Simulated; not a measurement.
**Geometry relaxation of AlHBrCl$_{3}$**

System: AlHBrCl$_{3}$.
Method: RKS PBE0/def2-SVP.

The input holds or restrains some coordinates. It belongs to a series of runs on one base structure; here: pulled along the bonds that form and break, towards end B. Figures and captions count atoms from 1; the log counts them from 0 in places.

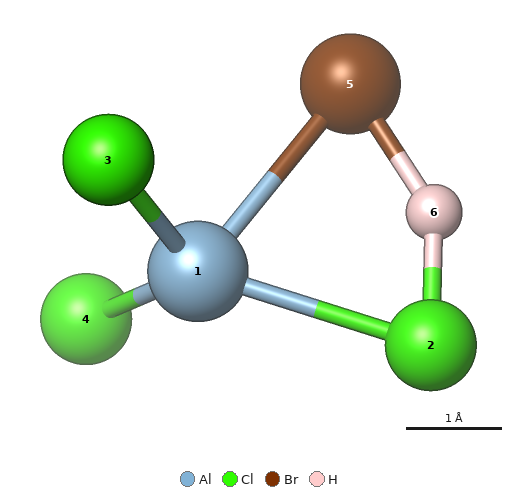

**Figure 1.** The input geometry (ball-and-stick view, seen at a tilt; atoms are numbered from 1 in the order of the input). Sticks mark near contacts. Bond lengths as drawn: Al–Br 2.71 Å, Al–Cl 2.23 to 2.58 Å, Br–H 1.70 Å and Cl–H 1.52 Å.

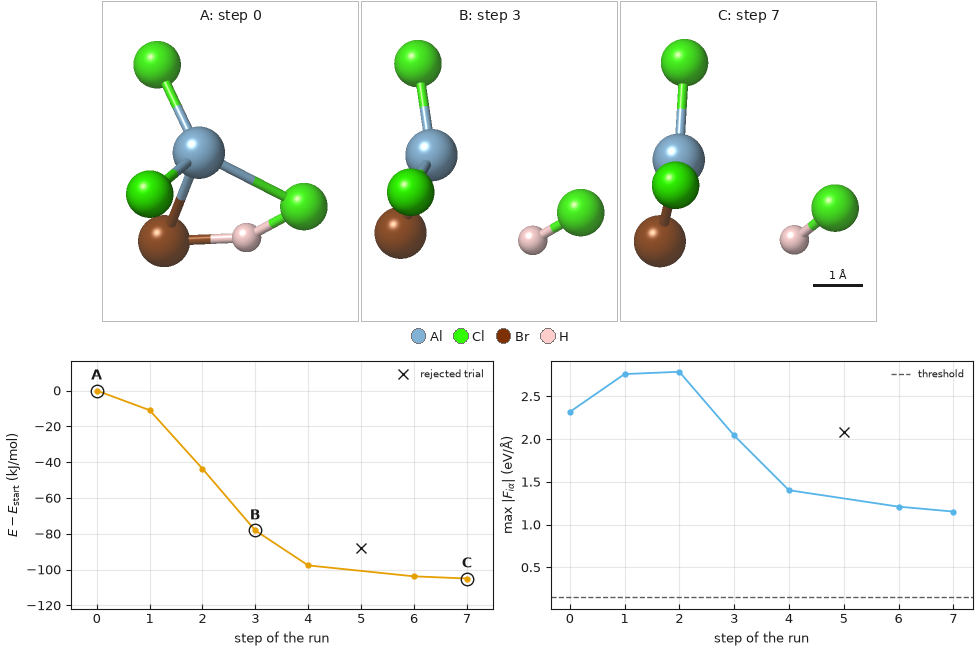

**Figure 2.** Frames of the restrained relaxation (ball-and-stick view, seen at a tilt) above the curves, on which the letters mark them (the first geometry is step 0 here and step 1 in the log).

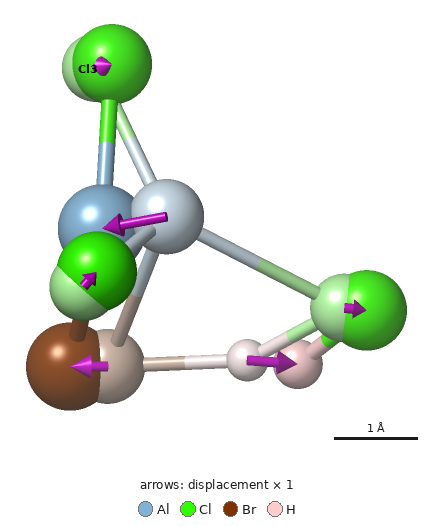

**Figure 3.** Start (faint) and end (solid) with the displacements as pink arrows, at true length (ball-and-stick view, seen at a tilt). The two geometries are laid on each other by the best rigid fit. Over 7 geometry steps the energy falls by 105.0 kJ/mol. Largest force component: 2.3 eV/Å at the start, 1.2 eV/Å at the end. The line search rejected the trial step at point 5 (counted from 0) and went back. Al1 moves most after the best rigid fit: 0.81 Å. Largest moves by element: Al 0.81 Å, H 0.62 Å, Br 0.46 Å, Cl 0.28 Å. Among the contacts that change: Br5–H6 1.701 → 2.751 Å, Al1–Cl2 2.580 → 3.422 Å, Al1–Br5 2.710 → 2.368 Å, Cl2–H6 1.524 → 1.334 Å. Bonds break: Al1–Cl2 (2.58 → 3.42 Å), Br5–H6 (1.70 → 2.75 Å). Among the angles that change: Cl3–Al1–Br5 97.0° → 118.6°, Cl4–Al1–Br5 101.2° → 119.2°. (Atoms are counted from 1 in the order of the input.)

The input that produced these results follows, with the program's output.

**The input**
```yaml
crystal:
  periodic: [false, false, false]
  atoms:
    - { symbol: Al, position_ang: [0.0, 0.0, 0.0] }
    - { symbol: Cl, position_ang: [0.0, 0.0, 2.58] }
    - { symbol: Cl, position_ang: [1.9312, 0.0, -1.115] }
    - { symbol: Cl, position_ang: [-1.9312, 0.0, -1.115] }
    - { symbol: Br, position_ang: [0.1133, -2.5693, 0.8545] }
    - { symbol: H, position_ang: [0.0643, -1.4586, 2.1423] }
basis:
  gaussian: { orbitals: def2-SVP }
hamiltonian:
  xc: pbe0
relax:
  f_tol: 0.15
  max_steps: 25
  restrain:
    - { distance: [0, 4], at: 2.41, k: 30.0 }
    - { distance: [5, 1], at: 1.37, k: 30.0 }
    - { distance: [0, 1], at: 3.43, k: 30.0 }
    - { distance: [5, 4], at: 2.75, k: 30.0 }
```

Launch command:
```bash
dft run input.yaml --threads 4 --pin off --max-ram 5120MiB --backend cpu --events-out ev --progress --plain --runs-dir out
```

**The program's output**
```
The last accepted step is kept in [file] (removed where the run ends without a failure and the disk answers)
Engine: dft, aarch64-unknown-linux-gnu
Functional definition: PBE0
  parameter a = 0.25
  parameter kappa = 0.804
  parameter beta = 0.06672455060314922
  exchange = (1 - a)*pbe_x(kappa = kappa, mu = beta*pi^2/3) + a*exact_x
  correlation = pbe_c(beta = beta)
1073 factors; integrals over basis functions are off by at most 4.4e-4 eV
mean field evaluation 1: about -114185.1146 eV, gradient 2.0e1 eV
mean field evaluation 2: about -114184.2255 eV, gradient 2.7e1 eV
mean field evaluation 4: about -114186.4336 eV, gradient 4.5e-1 eV
mean field evaluation 8: about -114186.4471 eV, gradient 6.4e-2 eV
mean field evaluation 16: about -114186.4471 eV, gradient 2.1e-5 eV
mean field -114186.44710266 eV, -4196.2745326692 hartree, gradient 2.1e-5 eV, S^2 0.000000; 0 other end points of the search recorded, 0 dependent functions left out
the calculation of the forces begins
reference -114186.44712882 eV, -4196.2745336305 hartree; 50, 50 occupied and 59, 59 virtual orbitals, 1073 factors
relax step   1: F+E_penalty+E_count = -114186.44710266 eV  Δ(F+E_penalty+E_count) = +0.000e0 eV  max|allowed force component| = 2.317e0 eV/Å  E_restraint = 29.04057582 eV  max|allowed force component, restraints' pulls added| = 2.703e1 eV/Å  Δτ_max = 0.0000 Å  (26 SCF iters, accepted)
  distance Al 0 - Br 4 = 2.7100 Å
  distance H 5 - Cl 1 = 1.5242 Å
  distance Al 0 - Cl 1 = 2.5800 Å
  distance H 5 - Br 4 = 1.7013 Å
these checks for a lower state are left out or cut short: starts, cluster_reference, orbital_swaps, neighbouring_geometries, increment
1073 factors; integrals over basis functions are off by at most 3.3e-4 eV
mean field -114186.56056041 eV, -4196.2787021646 hartree, gradient 6.4e-6 eV, S^2 0.000000; 0 other end points of the search recorded, 0 dependent functions left out
the calculation of the forces begins
reference -114186.56058702 eV, -4196.2787031422 hartree; 50, 50 occupied and 59, 59 virtual orbitals, 1073 factors
relax step   2: F+E_penalty+E_count = -114186.56056041 eV  Δ(F+E_penalty+E_count) = -1.135e-1 eV  max|allowed force component| = 2.760e0 eV/Å  E_restraint = 11.83580092 eV  max|allowed force component, restraints' pulls added| = 1.800e1 eV/Å  Δτ_max = 0.1998 Å  (33 SCF iters, accepted)
  distance Al 0 - Br 4 = 2.6416 Å
  distance H 5 - Cl 1 = 1.4246 Å
  distance Al 0 - Cl 1 = 2.8989 Å
  distance H 5 - Br 4 = 2.0789 Å
these checks for a lower state are left out or cut short: starts, cluster_reference, orbital_swaps, neighbouring_geometries, increment
1073 factors; integrals over basis functions are off by at most 4.1e-4 eV
mean field -114186.89946928 eV, -4196.2911568356 hartree, gradient 1.3e-5 eV, S^2 0.000000; 0 other end points of the search recorded, 0 dependent functions left out
the calculation of the forces begins
reference -114186.89949607 eV, -4196.2911578202 hartree; 50, 50 occupied and 59, 59 virtual orbitals, 1073 factors
relax step   3: F+E_penalty+E_count = -114186.89946928 eV  Δ(F+E_penalty+E_count) = -3.389e-1 eV  max|allowed force component| = 2.787e0 eV/Å  E_restraint = 2.84747658 eV  max|allowed force component, restraints' pulls added| = 9.089e0 eV/Å  Δτ_max = 0.1948 Å  (29 SCF iters, accepted)
  distance Al 0 - Br 4 = 2.5183 Å
  distance H 5 - Cl 1 = 1.3275 Å
  distance Al 0 - Cl 1 = 3.1675 Å
  distance H 5 - Br 4 = 2.4223 Å
these checks for a lower state are left out or cut short: starts, cluster_reference, orbital_swaps, neighbouring_geometries, increment
1073 factors; integrals over basis functions are off by at most 4.3e-4 eV
mean field evaluation 32: about -114187.0103 eV, gradient 9.6e0 eV
mean field -114187.25718705 eV, -4196.3043027214 hartree, gradient 1.6e-5 eV, S^2 0.000000; 0 other end points of the search recorded, 0 dependent functions left out
the calculation of the forces begins
reference -114187.25721391 eV, -4196.3043037082 hartree; 50, 50 occupied and 59, 59 virtual orbitals, 1073 factors
relax step   4: F+E_penalty+E_count = -114187.25718705 eV  Δ(F+E_penalty+E_count) = -3.577e-1 eV  max|allowed force component| = 2.043e0 eV/Å  E_restraint = 0.11481017 eV  max|allowed force component, restraints' pulls added| = 1.477e0 eV/Å  Δτ_max = 0.1945 Å  (27 SCF iters, accepted)
  distance Al 0 - Br 4 = 2.3783 Å
  distance H 5 - Cl 1 = 1.3107 Å
  distance Al 0 - Cl 1 = 3.3949 Å
  distance H 5 - Br 4 = 2.7064 Å
these checks for a lower state are left out or cut short: starts, cluster_reference, orbital_swaps, neighbouring_geometries, increment
1073 factors; integrals over basis functions are off by at most 3.9e-4 eV
mean field -114187.45950450 eV, -4196.3117377503 hartree, gradient 2.7e-5 eV, S^2 0.000000; 0 other end points of the search recorded, 0 dependent functions left out
the calculation of the forces begins
reference -114187.45953148 eV, -4196.3117387420 hartree; 50, 50 occupied and 59, 59 virtual orbitals, 1073 factors
relax step   5: F+E_penalty+E_count = -114187.45950450 eV  Δ(F+E_penalty+E_count) = -2.023e-1 eV  max|allowed force component| = 1.402e0 eV/Å  E_restraint = 0.04604052 eV  max|allowed force component, restraints' pulls added| = 5.184e-1 eV/Å  Δτ_max = 0.2000 Å  (27 SCF iters, accepted)
  distance Al 0 - Br 4 = 2.3717 Å
  distance H 5 - Cl 1 = 1.3381 Å
  distance Al 0 - Cl 1 = 3.4112 Å
  distance H 5 - Br 4 = 2.7346 Å
these checks for a lower state are left out or cut short: starts, cluster_reference, orbital_swaps, neighbouring_geometries, increment
1074 factors; integrals over basis functions are off by at most 3.9e-4 eV
mean field -114187.35857252 eV, -4196.3080285687 hartree, gradient 2.2e-5 eV, S^2 0.000000; 0 other end points of the search recorded, 0 dependent functions left out
the calculation of the forces begins
reference -114187.35859961 eV, -4196.3080295643 hartree; 50, 50 occupied and 59, 59 virtual orbitals, 1074 factors
relax step   6: F+E_penalty+E_count = -114187.35857252 eV  Δ(F+E_penalty+E_count) = +1.009e-1 eV  max|allowed force component| = 2.086e0 eV/Å  E_restraint = 0.04064657 eV  max|allowed force component, restraints' pulls added| = 2.737e0 eV/Å  Δτ_max = 0.1938 Å  (27 SCF iters, rejected (line search))
  distance Al 0 - Br 4 = 2.3727 Å
  distance H 5 - Cl 1 = 1.3965 Å
  distance Al 0 - Cl 1 = 3.4317 Å
  distance H 5 - Br 4 = 2.7748 Å
these checks for a lower state are left out or cut short: starts, cluster_reference, orbital_swaps, neighbouring_geometries, increment
1073 factors; integrals over basis functions are off by at most 3.8e-4 eV
mean field -114187.52272936 eV, -4196.3140612211 hartree, gradient 1.3e-5 eV, S^2 0.000000; 0 other end points of the search recorded, 0 dependent functions left out
the calculation of the forces begins
reference -114187.52275630 eV, -4196.3140622114 hartree; 50, 50 occupied and 59, 59 virtual orbitals, 1073 factors
relax step   7: F+E_penalty+E_count = -114187.52272936 eV  Δ(F+E_penalty+E_count) = -6.322e-2 eV  max|allowed force component| = 1.210e0 eV/Å  E_restraint = 0.04658308 eV  max|allowed force component, restraints' pulls added| = 1.896e-1 eV/Å  Δτ_max = 0.0946 Å  (27 SCF iters, accepted)
  distance Al 0 - Br 4 = 2.3678 Å
  distance H 5 - Cl 1 = 1.3358 Å
  distance Al 0 - Cl 1 = 3.4187 Å
  distance H 5 - Br 4 = 2.7453 Å
these checks for a lower state are left out or cut short: starts, cluster_reference, orbital_swaps, neighbouring_geometries, increment
1073 factors; integrals over basis functions are off by at most 3.8e-4 eV
mean field evaluation 64: about -114187.5353 eV, gradient 2.4e-4 eV
mean field -114187.53529796 eV, -4196.3145231087 hartree, gradient 1.6e-5 eV, S^2 0.000000; 0 other end points of the search recorded, 0 dependent functions left out
the calculation of the forces begins
reference -114187.53532487 eV, -4196.3145240975 hartree; 50, 50 occupied and 59, 59 virtual orbitals, 1073 factors
relax step   8: F+E_penalty+E_count = -114187.53529796 eV  Δ(F+E_penalty+E_count) = -1.257e-2 eV  max|allowed force component| = 1.153e0 eV/Å  E_restraint = 0.04725465 eV  max|allowed force component, restraints' pulls added| = 4.332e-2 eV/Å  Δτ_max = 0.1000 Å  (26 SCF iters, accepted)
  distance Al 0 - Br 4 = 2.3676 Å
  distance H 5 - Cl 1 = 1.3341 Å
  distance Al 0 - Cl 1 = 3.4216 Å
  distance H 5 - Br 4 = 2.7505 Å
1073 factors; integrals over basis functions are off by at most 3.8e-4 eV
mean field -114187.53529796 eV, -4196.3145231087 hartree, gradient 1.6e-5 eV, S^2 0.000000; 1 other end points of the search recorded, 0 dependent functions left out
the calculation of the forces begins
reference -114187.53532487 eV, -4196.3145240975 hartree; 50, 50 occupied and 59, 59 virtual orbitals, 1073 factors
Total energy: -114187.53532487 eV, -4196.3145240975 hartree
Atom 0 at     0.014761    -0.626090    -0.515996 Å, force     0.045424    -1.103178     0.783266 eV/Å
Atom 1 at    -0.011740     0.121551     2.822831 Å, force     0.114737    -1.152687    -0.359821 eV/Å
Atom 2 at     1.818709     0.259010    -1.040301 Å, force     0.017828     0.002337    -0.001363 eV/Å
Atom 3 at    -1.805329     0.206594    -1.062650 Å, force    -0.043321     0.003557    -0.007388 eV/Å
Atom 4 at     0.052952    -2.788010     0.448576 Å, force    -0.020335     1.147457    -0.524517 eV/Å
Atom 5 at     0.108246    -1.200955     2.694340 Å, force    -0.114334     1.102514     0.109823 eV/Å
Dipole moment:     0.014578    -0.112314     0.086321 e Å
```

**Trajectory as extended XYZ (Å, eV, eV/Å), 8 frames, from step=1 to step=8**
```
6
Properties=species:S:1:pos:R:3:forces:R:3 step=1 energy=-114186.44710
Al    0.0000    0.0000    0.0000    0.0869  -2.3170  -0.4865
Cl    0.0000    0.0000    2.5800   -0.0404   1.0481  -1.0922
Cl    1.9312    0.0000   -1.1150   -1.6734   0.5275   1.1211
Cl   -1.9312    0.0000   -1.1150    1.6927   0.4555   1.1717
Br    0.1133   -2.5693    0.8545   -0.0814   0.5934  -0.3734
H     0.0643   -1.4586    2.1423    0.0155  -0.3075  -0.3407
6
Properties=species:S:1:pos:R:3:forces:R:3 step=2 energy=-114186.56056
Al    0.0037   -0.1058   -0.1440    0.0599  -2.7603  -0.1336
Cl   -0.0007    0.0176    2.7523    0.0366  -0.7292  -1.2354
Cl    1.9239    0.0050   -1.1112   -1.0310   0.5854   0.6345
Cl   -1.9228    0.0041   -1.1101    1.1116   0.4871   0.7215
Br    0.1148   -2.6182    0.6644   -0.1427   1.6323  -0.0804
H     0.0587   -1.3305    2.2954   -0.0344   0.7847   0.0933
6
Properties=species:S:1:pos:R:3:forces:R:3 step=3 energy=-114186.89947
Al    0.0075   -0.2312   -0.2723   -0.0009  -2.7873   0.1356
Cl   -0.0011    0.0310    2.8843    0.0159  -0.2929  -0.7104
Cl    1.9161    0.0154   -1.1073   -0.3524   0.6516   0.2193
Cl   -1.9127    0.0124   -1.1043    0.5095   0.5190   0.3406
Br    0.1136   -2.6301    0.4868   -0.1594   1.6393  -0.1042
H     0.0542   -1.2255    2.4595   -0.0126   0.2704   0.1191
6
Properties=species:S:1:pos:R:3:forces:R:3 step=4 energy=-114187.25719
Al    0.0103   -0.3822   -0.3947    0.0633  -2.0429   0.1656
Cl   -0.0026    0.0779    2.9688    0.0193  -0.3838  -0.5036
Cl    1.9154    0.0589   -1.1100   -0.1487   0.5693   0.0751
Cl   -1.9043    0.0446   -1.1004    0.2096   0.4555   0.1432
Br    0.1054   -2.6391    0.3496   -0.1278   1.0811   0.0065
H     0.0534   -1.1880    2.6335   -0.0156   0.3208   0.1132
6
Properties=species:S:1:pos:R:3:forces:R:3 step=5 energy=-114187.45950
Al    0.0319   -0.5181   -0.4755   -0.1110  -1.4023   0.4728
Cl   -0.1806    0.0701    2.8779    0.4541  -1.1164  -0.4483
Cl    1.8986    0.1443   -1.1351   -0.2472   0.1729   0.1135
Cl   -1.8547    0.1794   -1.0449    0.3149   0.1164   0.0801
Br    0.0596   -2.7109    0.4278    0.0123   1.1302  -0.3750
H     0.2227   -1.1929    2.6965   -0.4230   1.0992   0.1569
6
Properties=species:S:1:pos:R:3:forces:R:3 step=6 energy=-114187.35857 accepted=F
Al    0.0179   -0.6344   -0.5428   -0.1699  -0.9283   0.8091
Cl   -0.3120    0.0277    2.8083    1.3968  -2.0480  -0.3137
Cl    1.8406    0.2143   -1.1028   -0.1208  -0.0963   0.0654
Cl   -1.7840    0.2932   -1.0543    0.1900  -0.1514   0.0171
Br    0.0045   -2.7638    0.5036    0.0684   1.1385  -0.7037
H     0.4106   -1.1650    2.7348   -1.3644   2.0856   0.1258
6
Properties=species:S:1:pos:R:3:forces:R:3 step=7 energy=-114187.52273
Al    0.0172   -0.5882   -0.5008    0.0569  -1.2101   0.6778
Cl   -0.1064    0.0989    2.8459    0.2987  -1.1418  -0.3916
Cl    1.8480    0.2081   -1.0868   -0.0805   0.0611   0.0453
Cl   -1.8179    0.2106   -1.0548    0.0293   0.0511   0.0144
Br    0.0600   -2.7589    0.4439   -0.0215   1.1337  -0.4716
H     0.1765   -1.1984    2.6995   -0.2829   1.1061   0.1257
6
Properties=species:S:1:pos:R:3:forces:R:3 step=8 energy=-114187.53530
Al    0.0148   -0.6261   -0.5160    0.0454  -1.1032   0.7833
Cl   -0.0117    0.1216    2.8228    0.1147  -1.1527  -0.3598
Cl    1.8187    0.2590   -1.0403    0.0178   0.0023  -0.0014
Cl   -1.8053    0.2066   -1.0627   -0.0433   0.0036  -0.0074
Br    0.0530   -2.7880    0.4486   -0.0203   1.1475  -0.5245
H     0.1082   -1.2010    2.6943   -0.1143   1.1025   0.1098
```

**Results in brief**

```csv
quantity,value
outcome,converged under the restraints of the input
total energy,−114187.5353 eV
mean-field energy,−114187.5353 eV
"largest force (length of the vector) at the end, held atoms and coordinates included",1.354 eV/Å
hardware,"4 threads of Arm Neoverse V2, 24 GiB of memory available, shared host"
wall time,16 s (CPU time 59 s)
peak memory,0.28 GiB
```
